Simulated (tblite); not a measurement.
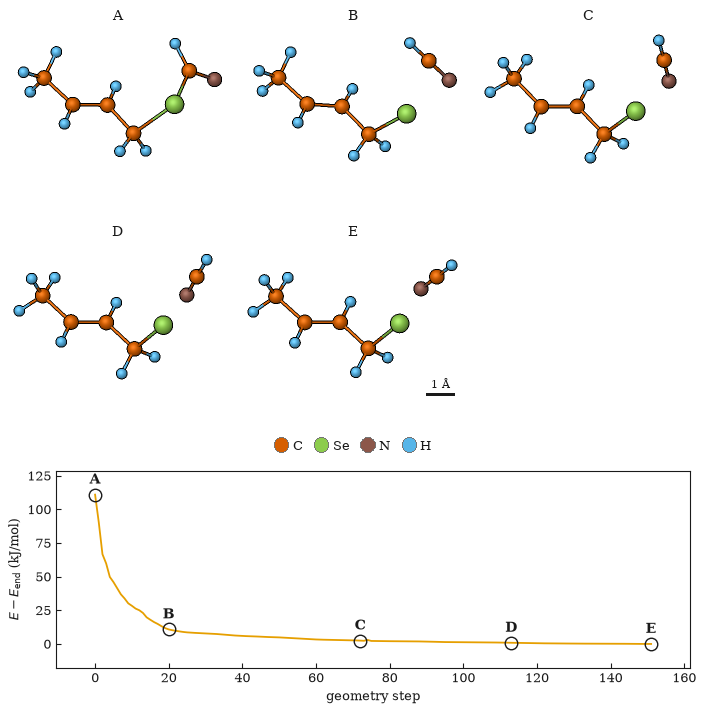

Frames of a relaxation of C5H8NSe (multiplicity 2), marked on the history of the run. Style: ball-and-stick. Shown at a tilt.

Computed with GFN2-xTB geometry optimisation, gas phase (tblite). 

**Describe the path.**

After 151 geometry steps the energy has fallen by 110.9 kJ/mol. An H atom moves most after the best rigid fit: 1.57 Å. By element the largest moves are H 1.57 Å, N 1.15 Å, Se 0.77 Å, C 0.71 Å. Near-neighbour distances that change, for instance: C–Se 1.936 → 3.299 Å, N–Se 2.832 → 3.688 Å, C–N 1.285 → 1.139 Å, C–H 1.102 → 1.059 Å. Bonds break, among them: C–Se (1.94 → 3.30 Å). Among the angles between lasting bonds that change: N–C–H 120.7° → 179.7°, C–C–C 116.8° → 123.9°, C–C–H 122.0° → 115.4°. Among other motions, groups turn about C–C by about 35°. Cost: 1.5 s on 1 thread of Arm Neoverse N1, with other jobs on the host. From step 0 to 20: the Se atom moves most (0.67 Å), energy −100.2 kJ/mol. From step 20 to 72: the N atom moves most (0.63 Å), energy −8.32 kJ/mol. From step 72 to 113: an H atom moves most (0.66 Å), energy −1.64 kJ/mol. From step 113 to 151: an H atom moves most (0.39 Å), energy −0.82 kJ/mol.
